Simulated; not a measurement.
# Ru4C5: one candidate of a structure search, part 2 of 3

Where does this trial cell of Ru4C5 go when cell and atoms are let free?

DFT PBE, scalar-relativistic, plane waves, PAW.

### 3 A loose first relaxation

File input.yaml:

```yaml
crystal:
  lattice:
    - [5.99343595, 0.0, 0.0]
    - [0.0, 5.99343595, 0.0]
    - [0.0, 0.0, 2.68034604]
  atoms:
    - { symbol: Ru, position: [0.9, 0.3, 0.0] }
    - { symbol: Ru, position: [0.3, 0.1, 0.0] }
    - { symbol: Ru, position: [0.7, 0.9, 0.0] }
    - { symbol: Ru, position: [0.1, 0.7, 0.0] }
    - { symbol: C, position: [0.2, 0.4, 0.5] }
    - { symbol: C, position: [0.6, 0.2, 0.5] }
    - { symbol: C, position: [0.0, 0.0, 0.5] }
    - { symbol: C, position: [0.4, 0.8, 0.5] }
    - { symbol: C, position: [0.8, 0.6, 0.5] }
basis:
  ecutwfc: 420
kpoints:
  mp_grid: { grid: [4, 4, 6] }
hamiltonian:
  xc: pbe
scf:
  occupations: { method: gaussian, width: 0.1 }
  lower_state_search: "off"
output:
  forces: true
  stress: true
  eigenvalues: true
relax:
  adjacent_minimum: "off"
  f_tol: 0.04
  max_steps: 70
  cell: { stress_tol: 0.4 }
```

The run is started by

```sh
> dft run input.yaml --threads 1 --pin off --max-ram 2560MiB --backend cpu --events-out ev --progress --plain --runs-dir out
```

Standard output:

```text
Warning: RAYON_NUM_THREADS=1 ignored (pool sized by the plan → 1); use --threads N
Engine: dft, x86_64-unknown-linux-gnu
Pseudopotentials: kind: paw
Pseudopotential: Ru, paw, valence charge 16, recommended cutoff 420 eV (normal), Ru.paw
Pseudopotential: C, paw, valence charge 4, recommended cutoff 420 eV (normal), C.paw
Functional definition: PBE
  parameter kappa = 0.804
  parameter beta = 0.06672455060314922
  exchange = pbe_x(kappa = kappa, mu = beta*pi^2/3)
  correlation = pbe_c(beta = beta)
Crystal: 9 atoms, lattice volume = 96.281 Å³
Basis set: ecut = 420 eV, 1893 PW (Γ), exchange–correlation on 90×90×36 points (8 copies of the dense FFT grid, shifted against one another)
Bands: 51, of which v1, the nominal top of the filled ones, is band 42 counted from 1 (41 counted from 0)
Symmetry: 8 space group operations
Space group: P4/m (ITA 83), of the structure as read, at distance tolerance 4.6e-5 Å
k-points: 24 of 96
Non-local potential: Ru, projectors of the file, l = 0: 3, l = 1: 2, l = 2: 2, l = 3: 1
Non-local potential: C, projectors of the file, l = 0: 2, l = 1: 2, l = 2: 1
PAW form: soft (Blöchl's): semilocal exchange-correlation on the pseudo side does not see the compensation charge
PAW one-centre angular grid: Ru, 590 points (default); XC on 64 Gauss nodes
PAW one-centre angular grid: C, 110 points (default); XC on 64 Gauss nodes
Initial density: superposition of atomic densities (neutral atoms: chi_scale 0, normalization atom), corrected by the library's trained network
Initial wavefunctions: pseudopotential atomic-orbital guess
Functional: x = pbe(κ = 0.804, μ = 0.2195149727645171), c = pbe(β = 0.06672455060314922)
SCF iter   1: F=—  HF=-24755.752702 eV  |F-HF|=—  |Δ(HF+E_count)|=         —  Δρ=9.92e-3  dr2=4.84e-2  ethr=1.77e-3  ⟨swp⟩=5.8  Hψ=4225  notcnv=0
preconditioner: auto → LDOS  [metal: Δε(μ)=0.025 eV  Ē_g=6.530 eV  σ=0.100 eV  W_gap=0.14  n_scr=30 (ndim 8)  ℏωp=27.3 eV  f_vac=0.028  D(μ)=6.18/eV (n_scr^D=78)  β→1.0]
SCF iter   2: F=—  HF=-24755.761198 eV  |F-HF|=—  |Δ(HF+E_count)|=   8.50e-3  Δρ=5.73e-3  dr2=2.65e-2  ethr=5.76e-5  ⟨swp⟩=2.1  Hψ=2410  notcnv=0  defer=4
SCF iter   3: F=—  HF=-24755.755467 eV  |F-HF|=—  |Δ(HF+E_count)|=   5.73e-3  Δρ=9.19e-4  dr2=1.06e-3  ethr=3.16e-5  ⟨swp⟩=2.1  Hψ=1765  notcnv=0  defer=4
SCF iter   4: F=—  HF=-24755.755448 eV  |F-HF|=—  |Δ(HF+E_count)|=   1.92e-5  Δρ=3.04e-4  dr2=6.44e-5  ethr=1.26e-6  ⟨swp⟩=2.6  Hψ=2416  notcnv=0  defer=4
SCF iter   5: F=—  HF=-24755.755468 eV  |F-HF|=—  |Δ(HF+E_count)|=   2.06e-5  Δρ=6.84e-5  dr2=2.83e-6  ethr=7.67e-8  ⟨swp⟩=2.0  Hψ=1905  notcnv=0  defer=4
SCF iter   6: F=—  HF=-24755.755474 eV  |F-HF|=—  |Δ(HF+E_count)|=   5.89e-6  Δρ=2.44e-5  dr2=5.46e-7  ethr=3.36e-9  ⟨swp⟩=2.9  Hψ=2487  notcnv=0  defer=4
SCF iter   7: F=-24755.755475 eV  HF=-24755.755475 eV  |F-HF|=6.23e-9  |Δ(HF+E_count)|=   2.71e-7  Δρ=4.88e-6  dr2=2.58e-8  ethr=1.19e-10  ⟨swp⟩=8.2  Hψ=5740  notcnv=0
SCF 1 converged in 7 iterations: F = -24755.755475 eV  dr2 = 2.58e-8
relax step   1: F+E_penalty+E_count = -24755.75547462 eV  Δ(F+E_penalty+E_count) = +0.000e0 eV  max|allowed force component| = 1.980e0 eV/Å  Δτ_max = 0.0000 Å  P = -17.482 GPa  Ω = 96.281 Å³  (7 SCF iters, dr2 threshold 1.00e-7 eV, accepted)
Crystal: 9 atoms, lattice volume = 91.404 Å³
Basis set: ecut = 420 eV, 1821 PW (Γ), exchange–correlation on 90×90×36 points (8 copies of the dense FFT grid, shifted against one another)
Initial density: handed on by an earlier stage of this run
Initial wavefunctions: those handed on with the density
iter 1 solved again at ethr=2.78e-3 eV; its pass at ethr=3.10e-3 eV (dr2=2.33e0 eV) is discarded
SCF iter   1: F=—  HF=-24757.694033 eV  |F-HF|=—  |Δ(HF+E_count)|=         —  Δρ=4.59e-2  dr2=2.36e0  ethr=2.78e-3  ⟨swp⟩=1.1  Hψ=6465  notcnv=0
preconditioner: auto → LDOS  [metal: Δε(μ)=0.015 eV  Ē_g=7.106 eV  σ=0.100 eV  W_gap=0.09  n_scr=30 (ndim 8)  ℏωp=28.0 eV  f_vac=0.032  D(μ)=5.79/eV (n_scr^D=70)  β→1.0]
SCF iter   2: F=—  HF=-24757.406482 eV  |F-HF|=—  |Δ(HF+E_count)|=   2.88e-1  Δρ=2.16e-2  dr2=4.19e-1  ethr=2.78e-3  ⟨swp⟩=2.4  Hψ=2015  notcnv=0  defer=3
SCF iter   3: F=—  HF=-24757.306425 eV  |F-HF|=—  |Δ(HF+E_count)|=   1.00e-1  Δρ=6.37e-3  dr2=4.30e-2  ethr=4.99e-4  ⟨swp⟩=2.7  Hψ=2485  notcnv=0  defer=41
SCF iter   4: F=—  HF=-24757.293830 eV  |F-HF|=—  |Δ(HF+E_count)|=   1.26e-2  Δρ=1.06e-3  dr2=1.11e-3  ethr=5.12e-5  ⟨swp⟩=2.1  Hψ=1856  notcnv=0  defer=41
SCF iter   5: F=—  HF=-24757.293669 eV  |F-HF|=—  |Δ(HF+E_count)|=   1.61e-4  Δρ=2.82e-4  dr2=1.11e-4  ethr=1.33e-6  ⟨swp⟩=2.1  Hψ=1966  notcnv=0  defer=41
SCF iter   6: F=—  HF=-24757.293578 eV  |F-HF|=—  |Δ(HF+E_count)|=   9.06e-5  Δρ=7.54e-5  dr2=6.76e-6  ethr=1.32e-7  ⟨swp⟩=2.1  Hψ=1773  notcnv=0  defer=41
SCF iter   7: F=-24757.293577 eV  HF=-24757.293577 eV  |F-HF|=2.63e-7  |Δ(HF+E_count)|=   6.77e-7  Δρ=2.14e-5  dr2=3.62e-7  ethr=1.07e-9  ⟨swp⟩=10.5  Hψ=5870  notcnv=0
the search or the solves at the SCF's close seem to have found levels that the self-consistency loop had missed (the run counts 1). By its estimate they hold under 1e-12 electrons; where the run keeps them, the occupations were computed again with them
SCF 2 converged in 7 iterations: F = -24757.293577 eV  dr2 = 3.62e-7
relax step   2: F+E_penalty+E_count = -24757.29357702 eV  Δ(F+E_penalty+E_count) = -1.538e0 eV  max|allowed force component| = 8.901e-1 eV/Å  Δτ_max = 0.1954 Å  P = -4.905 GPa  Ω = 91.404 Å³  energy of the carried Pulay correction = +7.565e-3 eV  (7 SCF iters, dr2 threshold 9.00e-7 eV, accepted)
Crystal: 9 atoms, lattice volume = 88.718 Å³
Basis set: ecut = 420 eV, 1765 PW (Γ), exchange–correlation on 90×90×36 points (8 copies of the dense FFT grid, shifted against one another)
iter 1 solved again at ethr=3.01e-4 eV; its pass at ethr=3.10e-3 eV (dr2=2.53e-1 eV) is discarded
SCF iter   1: F=—  HF=-24757.502448 eV  |F-HF|=—  |Δ(HF+E_count)|=         —  Δρ=1.55e-2  dr2=2.55e-1  ethr=3.01e-4  ⟨swp⟩=1.4  Hψ=6508  notcnv=0
preconditioner: auto → LDOS  [metal: Δε(μ)=0.047 eV  Ē_g=7.313 eV  σ=0.100 eV  W_gap=0.25  n_scr=30 (ndim 8)  ℏωp=28.4 eV  f_vac=0.028  D(μ)=3.70/eV (n_scr^D=30)  β→1.0]
SCF iter   2: F=—  HF=-24757.478213 eV  |F-HF|=—  |Δ(HF+E_count)|=   2.42e-2  Δρ=9.03e-3  dr2=9.06e-2  ethr=3.01e-4  ⟨swp⟩=2.1  Hψ=2066  notcnv=0
SCF iter   3: F=—  HF=-24757.464327 eV  |F-HF|=—  |Δ(HF+E_count)|=   1.39e-2  Δρ=1.82e-3  dr2=3.38e-3  ethr=1.08e-4  ⟨swp⟩=2.0  Hψ=1911  notcnv=0
SCF iter   4: F=—  HF=-24757.463626 eV  |F-HF|=—  |Δ(HF+E_count)|=   7.01e-4  Δρ=2.63e-4  dr2=4.98e-5  ethr=4.02e-6  ⟨swp⟩=2.1  Hψ=1869  notcnv=0  defer=1
SCF iter   5: F=—  HF=-24757.463692 eV  |F-HF|=—  |Δ(HF+E_count)|=   6.57e-5  Δρ=7.49e-5  dr2=5.07e-6  ethr=5.93e-8  ⟨swp⟩=2.2  Hψ=2197  notcnv=0  defer=1
SCF iter   6: F=-24757.463691 eV  HF=-24757.463691 eV  |F-HF|=2.95e-8  |Δ(HF+E_count)|=   7.06e-7  Δρ=1.59e-5  dr2=1.03e-7  ethr=1.07e-9  ⟨swp⟩=7.8  Hψ=5828  notcnv=0
the search or the solves at the SCF's close seem to have found levels that the self-consistency loop had missed (the run counts 1). By its estimate they hold under 1e-12 electrons; where the run keeps them, the occupations were computed again with them
SCF 3 converged in 6 iterations: F = -24757.463691 eV  dr2 = 1.03e-7
relax step   3: F+E_penalty+E_count = -24757.46369096 eV  Δ(F+E_penalty+E_count) = -1.701e-1 eV  max|allowed force component| = 2.629e-1 eV/Å  Δτ_max = 0.0422 Å  P = +3.851 GPa  Ω = 88.718 Å³  energy of the carried Pulay correction = +1.190e-2 eV  (6 SCF iters, dr2 threshold 9.00e-7 eV, accepted)
[... 11 lines left out ...]
relax step   4: F+E_penalty+E_count = -24757.49367175 eV  Δ(F+E_penalty+E_count) = -2.998e-2 eV  max|allowed force component| = 2.207e-1 eV/Å  Δτ_max = 0.0154 Å  P = -0.333 GPa  Ω = 89.651 Å³  energy of the carried Pulay correction = +1.038e-2 eV  (6 SCF iters, dr2 threshold 9.00e-7 eV, accepted)
[... 9 lines left out ...]
relax step   5: F+E_penalty+E_count = -24757.51719303 eV  Δ(F+E_penalty+E_count) = -2.352e-2 eV  max|allowed force component| = 2.914e-2 eV/Å  Δτ_max = 0.0392 Å  P = +0.153 GPa  Ω = 88.964 Å³  energy of the carried Pulay correction = +1.150e-2 eV  (5 SCF iters, dr2 threshold 9.00e-7 eV, accepted)
[... 8 lines left out ...]
relax step   6: F+E_penalty+E_count = -24757.51948386 eV  Δ(F+E_penalty+E_count) = -2.291e-3 eV  max|allowed force component| = 1.009e-2 eV/Å  Δτ_max = 0.0046 Å  P = +0.053 GPa  Ω = 88.884 Å³  energy of the carried Pulay correction = +1.163e-2 eV  (4 SCF iters, dr2 threshold 9.00e-7 eV, accepted)
[... 8 lines left out ...]
relax step   7: F+E_penalty+E_count = -24757.51963945 eV  Δ(F+E_penalty+E_count) = -1.556e-4 eV  max|allowed force component| = 1.513e-3 eV/Å  Δτ_max = 0.0011 Å  P = -0.011 GPa  Ω = 88.911 Å³  energy of the carried Pulay correction = +1.159e-2 eV  (4 SCF iters, dr2 threshold 4.45e-7 eV, accepted)
Basis set: ecut = 420 eV, 1765 PW (Γ), exchange–correlation on 80×80×36 points (8 copies of the dense FFT grid, shifted against one another)
Initial wavefunctions: pseudopotential atomic-orbital guess (no wavefunctions were taken with the density)
iter 1 solved again at ethr=2.28e-7 eV; its pass at ethr=3.10e-3 eV (dr2=1.92e-4 eV) is discarded
SCF iter   1: F=—  HF=-24757.509691 eV  |F-HF|=—  |Δ(HF+E_count)|=         —  Δρ=3.27e-4  dr2=1.97e-5  ethr=2.28e-7  ⟨swp⟩=4.0  Hψ=8037  notcnv=0
preconditioner: auto → LDOS  [insulator: Δε(μ)=0.118 eV  Ē_g=7.206 eV  σ=0.100 eV  W_gap=0.54  n_scr=30 (ndim 8)  ℏωp=28.4 eV  f_vac=0.023  D(μ)=3.13/eV (n_scr^D=22)  ε∞_Penn≈16.5  β→1.0]
SCF iter   2: F=—  HF=-24757.509778 eV  |F-HF|=—  |Δ(HF+E_count)|=   8.70e-5  Δρ=1.18e-4  dr2=1.37e-5  ethr=2.34e-8  ⟨swp⟩=2.0  Hψ=2235  notcnv=0
SCF iter   3: F=—  HF=-24757.509784 eV  |F-HF|=—  |Δ(HF+E_count)|=   5.92e-6  Δρ=3.99e-5  dr2=1.68e-6  ethr=1.63e-8  ⟨swp⟩=2.0  Hψ=1714  notcnv=0
SCF iter   4: F=—  HF=-24757.509776 eV  |F-HF|=—  |Δ(HF+E_count)|=   7.54e-6  Δρ=7.02e-6  dr2=4.29e-8  ethr=2.00e-9  ⟨swp⟩=2.2  Hψ=1610  notcnv=0
SCF iter   5: F=-24757.509776 eV  HF=-24757.509776 eV  |F-HF|=2.52e-9  |Δ(HF+E_count)|=   4.84e-9  Δρ=1.55e-6  dr2=3.01e-9  ethr=6.86e-12  ⟨swp⟩=6.2  Hψ=4959  notcnv=0
SCF 8 converged in 5 iterations: F = -24757.509776 eV  dr2 = 3.01e-9
relax step   8: F+E_penalty+E_count = -24757.50977645 eV  Δ(F+E_penalty+E_count) = +9.863e-3 eV  max|allowed force component| = 9.681e-4 eV/Å  Δτ_max = 0.0000 Å  P = -0.068 GPa  Ω = 88.911 Å³  stress off target by 1.14e-1 GPa  SCF on the basis re-selected at this cell (its energy is not comparable with the rows above)  (5 SCF iters)
basis re-selected at this cell: Δ(F+E_penalty+E_count) = +9.863e-3 eV, ΔP = -0.058 GPa vs the last step (what re-selecting the basis moved, of the pressure what is left beyond the Pulay correction that the steps carried, after the strain that the cell walked since its last selection, with what the two solves' SCF thresholds leave and, on support functions, any second-order correction that the steps lacked; it is no measure of the basis error at this ecutwfc). The dense FFT grid was sized anew with the basis: this SCF ran on 40×40×18 points, the steps before it on 45×45×18, so part of this shift can come from that change (see relax.cell in the input reference). This SCF's stress stands 1.14e-1 GPa from its target on what of the cell is left free (relax.cell.stress_tol is 4.00e-1 GPa) and its largest allowed force component is 9.68e-4 eV/Å (relax.f_tol is 4.00e-2 eV/Å): within both
SCF converged after 5 iterations
Free energy (F): -24757.509776 eV
Harris-Foulkes:  -24757.509776 eV  (|F-HF|=2.52e-9)
Internal energy: -24757.494139 eV  (E = F + TS)
E sigma→0 (E₀):  -24757.501958 eV
Entropy (-TS):   -0.015638 eV (-1.738 meV/atom)
Fermi energy:    18.891881 eV
--- Per-component energies (eV) ---
  E_band       = -344.292771
  E_kinetic    = 2481.027706
  E_local      = -6912.895084  (includes V_loc(G=0)·N_el)
  E_nonlocal   = 1508.560752
  E_hartree    = 2370.913766
  E_xc         = -998.752611
  E_vxc        = -1250.223197  (∫ρ·V_xc dr)
  E_paw        = -14333.955115  (= ΣΔE_a)
  E_vpaw       = -912.587296  (= ΣTr[D̂ρ^β])
  E_aug_tail   = -0.000668  (compensation charges beyond the density's cutoff)
  E_ewald      = -8872.392884
  E_smearing   = -0.015638  (= −TS)
  E_closure    = 0.000000  (closes the sum)
  Σ components = -24757.509776   (vs F -24757.509776, Δ=0.00e0)
--- Forces (eV/Å), atoms counted from 1 ---
  atom   1  Ru     0.00023461     0.00057091     0.00000000
  atom   2  Ru     0.00057091    -0.00023461     0.00000000
  atom   3  Ru    -0.00057091     0.00023461     0.00000000
  atom   4  Ru    -0.00023461    -0.00057091     0.00000000
  atom   5  C     -0.00083666     0.00096810     0.00000000
  atom   6  C     -0.00096810    -0.00083666     0.00000000
  atom   7  C      0.00000000     0.00000000     0.00000000
  atom   8  C      0.00096810     0.00083666     0.00000000
  atom   9  C      0.00083666    -0.00096810     0.00000000
  max |Σ_I F_I| component: 0.00e0 eV/Å
--- Stress (GPa, compression-positive) ---
       -0.114340      -0.000000       0.000000
        0.000000      -0.114340       0.000000
        0.000000       0.000000       0.023692
  P = ⅓ Tr σ = -0.0683 GPa (-0.683 kbar)
--- Band table (eV; the first three rows and the last of 24) ---
  k-point 0: bands = ["-54.9513", "-54.9099", "-54.8899", "-54.8899", "-25.3039", "-25.2011", "-24.9314", "-24.9314", "-24.7446", "-24.7418", "-24.6998", "-24.6915", "-24.6915", "-24.6847", "-24.6847", "-24.6535", "3.7940", "6.6680", "6.8900", "6.8900", "7.3519", "11.1719", "11.3982", "11.3982", "12.6336", "13.0090", "13.6713", "13.8637", "13.8637", "14.3016", "14.9218", "15.0864", "15.6506", "15.7236", "15.7236", "16.0683", "16.0683", "17.4733", "18.0624", "18.1756", "18.1756", "18.2904", "18.7035", "18.7035", "19.0878", "19.3532", "20.6756", "20.6756", "21.4356", "21.6403", "22.8561"]
  k-point 1: bands = ["-54.9331", "-54.8920", "-54.8721", "-54.8721", "-25.2791", "-25.1777", "-24.9179", "-24.9111", "-24.9111", "-24.8689", "-24.8514", "-24.8514", "-24.7247", "-24.6731", "-24.6731", "-24.6352", "4.3693", "6.6083", "7.1601", "7.1601", "7.4747", "11.7341", "11.9350", "11.9350", "12.4347", "13.0319", "13.4613", "13.5071", "13.5071", "13.6588", "14.2050", "15.3757", "15.3757", "15.6119", "16.3599", "16.3599", "16.7274", "16.7354", "17.2207", "17.2207", "17.2670", "18.3197", "19.5106", "19.7544", "19.8146", "19.8146", "20.7414", "20.7414", "20.7606", "21.3821", "21.6068"]
  k-point 2: bands = ["-54.8963", "-54.8560", "-54.8365", "-54.8365", "-25.2604", "-25.2307", "-25.1961", "-25.1769", "-25.1769", "-25.1305", "-24.8694", "-24.8694", "-24.6846", "-24.6364", "-24.6364", "-24.5990", "5.8578", "6.3682", "7.6397", "7.6936", "7.6936", "11.5708", "11.8912", "12.1511", "12.1511", "12.5530", "12.7086", "13.2558", "13.2558", "13.4627", "14.6375", "15.1847", "15.1847", "16.1248", "16.4042", "16.4042", "16.6267", "17.1507", "17.2188", "18.2789", "18.2789", "18.6948", "18.6948", "18.8267", "19.1629", "19.6402", "20.6033", "20.6787", "20.6787", "21.7657", "22.8609"]
  k-point 23: bands = ["-54.8578", "-54.8578", "-54.8358", "-54.8014", "-25.3923", "-25.3923", "-25.3627", "-25.3093", "-25.1439", "-25.1439", "-24.8682", "-24.8463", "-24.6298", "-24.6298", "-24.6284", "-24.5994", "6.6795", "6.6795", "6.8935", "7.4217", "11.0217", "11.1935", "11.1935", "11.2897", "11.6761", "11.6761", "12.5676", "12.9467", "12.9489", "13.7946", "13.7946", "13.8446", "15.7901", "15.8566", "15.8566", "16.4048", "17.2639", "17.2639", "17.4085", "18.0000", "19.2199", "19.6832", "19.6832", "19.8519", "20.0338", "20.3063", "20.3063", "20.4526", "20.6826", "22.2067", "22.2067"]
--- Relaxed structure (7 steps of the walk, 7 accepted, 1 SCFs on fresh bases) ---
  F+E_penalty+E_count = -24757.50977645 eV   max|allowed force component| = 9.681e-4 eV/Å   (the final SCF, on the basis selected at the relaxed cell)
  cell:  # Å, volume = 88.9111 Å³
    - [5.793700918213849, -3.2050132570950483e-32, 0.0]
    - [-2.4306035224566713e-32, 5.793700918213849, 0.0]
    - [0.0, 0.0, 2.6487675732260825]
  atoms:
    - { symbol: Ru, position: [0.8699955520944823, 0.31426199046099246, 0.0] }
    - { symbol: Ru, position: [0.31426199046099246, 0.1300044479055177, 0.0] }
    - { symbol: Ru, position: [0.6857380095390075, 0.8699955520944823, 0.0] }
    - { symbol: Ru, position: [0.1300044479055177, 0.6857380095390075, 0.0] }
    - { symbol: C, position: [0.17872625918440527, 0.3963704590652039, 0.5] }
    - { symbol: C, position: [0.603629540934796, 0.17872625918440527, 0.5] }
    - { symbol: C, position: [7.718326028446973e-19, 5.235999818777182e-19, 0.5] }
    - { symbol: C, position: [0.3963704590652039, 0.8212737408155949, 0.5] }
    - { symbol: C, position: [0.8212737408155949, 0.603629540934796, 0.5] }
```

Wall time 37 s (1 thread of Intel Xeon 6975P-C (Granite Rapids), shared host); peak memory 0.45 GiB.

Relaxation path:

```
step  E - E(step 1) (eV/cell)  largest force component (eV/Å)  pressure (GPa)  volume (Å³)
   1                   0.0000                          1.9798          -17.48        96.28
   2                  -1.5381                          0.8901           -4.90        91.40
   3                  -1.7082                          0.2629            3.85        88.72
   4                  -1.7382                          0.2207           -0.33        89.65
   5                  -1.7617                          0.0291            0.15        88.96
   6                  -1.7640                          0.0101            0.05        88.88
   7                  -1.7642                          0.0015           -0.01        88.91
   8                  -1.7543                          0.0010           -0.07        88.91
```

Step 1 is the start. Step 8 repeats the geometry before it on a plane-wave basis chosen anew for that cell, so its energy need not be comparable with the rows above.

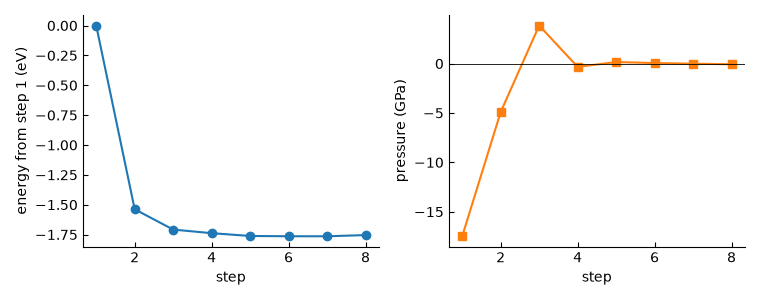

Energy and pressure along the relaxation.

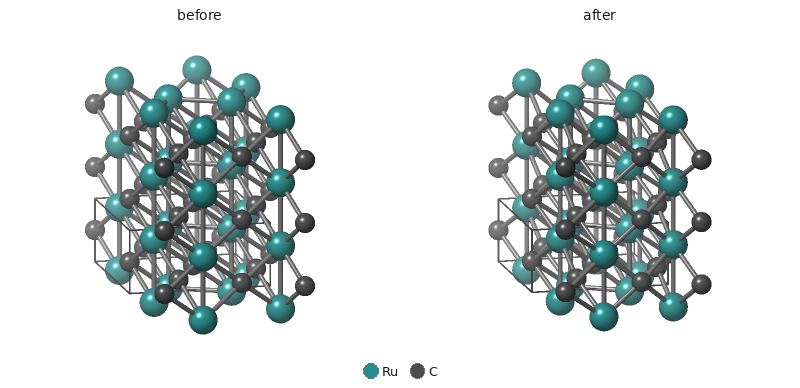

The structure before (left) and after (right) the relaxation, drawn at the same scale.

|  | before | after | change |
| --- | --- | --- | --- |
| a (Å) | 5.993 | 5.794 | -3.3 % |
| b (Å) | 5.993 | 5.794 | -3.3 % |
| c (Å) | 2.680 | 2.649 | -1.2 % |
| volume (Å³/atom) | 10.70 | 9.88 | -7.7 % |
| shortest distance (Å) | 2.321 | 2.155 | -7.2 % |
| space group (0.01 Å) | P4/m | P4/m | same |

Forces and stress were held to the start's 8 operations: a distortion of lower symmetry was not tested.

### 4 Spin check on a coarse mesh

File input.yaml:

```yaml
crystal:
  lattice:
    - [5.7937009182, 0.0, 0.0]
    - [0.0, 5.7937009182, 0.0]
    - [0.0, 0.0, 2.6487675732]
  atoms:
    - { symbol: Ru, position: [0.8699955521, 0.3142619905, 0.0], spin: 1.0 }
    - { symbol: Ru, position: [0.3142619905, 0.1300044479, 0.0], spin: 1.0 }
    - { symbol: Ru, position: [0.6857380095, 0.8699955521, 0.0], spin: 1.0 }
    - { symbol: Ru, position: [0.1300044479, 0.6857380095, 0.0], spin: 1.0 }
    - { symbol: C, position: [0.1787262592, 0.3963704591, 0.5] }
    - { symbol: C, position: [0.6036295409, 0.1787262592, 0.5] }
    - { symbol: C, position: [0.0, 0.0, 0.5] }
    - { symbol: C, position: [0.3963704591, 0.8212737408, 0.5] }
    - { symbol: C, position: [0.8212737408, 0.6036295409, 0.5] }
basis:
  ecutwfc: 420
kpoints:
  mp_grid: { grid: [4, 4, 6] }
hamiltonian:
  xc: pbe
scf:
  occupations: { method: gaussian, width: 0.1 }
  lower_state_search: "off"
output:
  forces: true
  stress: true
  eigenvalues: true
  populations: true
magnetization:
  spin_polarized: true
```

The run is started by

```sh
> dft run input.yaml --threads 1 --pin off --max-ram 2560MiB --backend cpu --events-out ev --progress --plain --runs-dir out
```

Standard output (excerpt; [...] marks lines left out):

```text
[...]
SCF converged after 17 iterations
Magnetization: 0.0000 μB (42.0000 up, 42.0000 down)
Absolute magnetization: 0.0000 μB (∫|ρ↑−ρ↓|, with the PAW one-centre terms)
Spin contamination: 0.0000 ħ² per cell (⟨S²⟩ above its minimum at these occupations)
[...]
Free energy (F): -24757.509776 eV
[...]
E sigma→0 (E₀):  -24757.501958 eV
Entropy (-TS):   -0.015638 eV (-1.738 meV/atom)
Fermi energy:    18.891885 eV
[...]
--- Band table (eV; the first three rows and the last of 48) ---
[...]
--- Löwdin populations: 9 sites ---
  site symbol       q [e]    m [muB]
     0     Ru     15.3218    -0.0000
     1     Ru     15.3218    -0.0000
     2     Ru     15.3218    -0.0000
     3     Ru     15.3218    -0.0000
     4      C      4.4660    -0.0000
     5      C      4.4660    -0.0000
     6      C      4.5535     0.0000
     7      C      4.4660    -0.0000
     8      C      4.4660    -0.0000
  spilling = 0.003517 (of n_electrons = 84.000000)
```

Run time: 13 s. Hardware: 1 thread of Intel Xeon 6975P-C (Granite Rapids), shared host; peak memory 0.51 GiB.

Site by site:

```
atom  Löwdin electrons
 Ru1             15.32
 Ru2             15.32
 Ru3             15.32
 Ru4             15.32
  C5              4.47
  C6              4.47
  C7              4.55
  C8              4.47
  C9              4.47
```

The Löwdin counts miss 0.30 of the 84 electrons, which the atomic orbitals do not span, so they are no charges.

The same cell is solved with trial moments on Ru. The largest site moment that stays is 0.00 μB and the cell's total 0.00 μB. The workflow keeps spin only above 0.25 μB on a site, so the next run goes without spin.

(Continued in part 3 of 3.)
